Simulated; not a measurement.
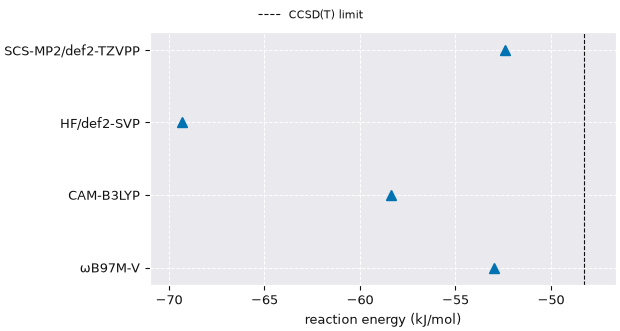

Electronic reaction energy of C₂H₈BNO₂ (COB(N)OC) + HF (F) → C₂H₆BFO₂ (COB(F)OC) + NH₃ (N) (SMILES in brackets) at several levels (functionals in def2-TZVPP unless a basis is named), isolated molecules at PBE0-D4 triple-zeta geometries, minima by their frequencies, no zero-point or thermal terms. The line is frozen-core CCSD(T) at the basis limit (MP2 extrapolated from triple and quadruple zeta, plus CCSD(T) less MP2 in a smaller set). No dispersion term is added to CAM-B3LYP. The distance of SCS-MP2/def2-TZVPP and HF/def2-SVP to the limit includes basis error.

What do zero-point energy and temperature add?

Zero-point change 2.7 kJ/mol; at 298.15 K and 1 bar the CCSD(T) limit plus thermal terms gives an enthalpy of reaction of −45.8 and a free energy of −52.0 kJ/mol (harmonic PBE0-D4 modes, ideal gas).

Give the values.

```csv
level,kJ/mol,less CCSD(T) limit
SCS-MP2/def2-TZVPP,−52.4,−4.1
HF/def2-SVP,−69.3,−21.1
CAM-B3LYP,−58.4,−10.1
ωB97M-V,−53.0,−4.7
CCSD(T) limit,−48.3,0.0
```

Caveats: one conformer of each flexible molecule.
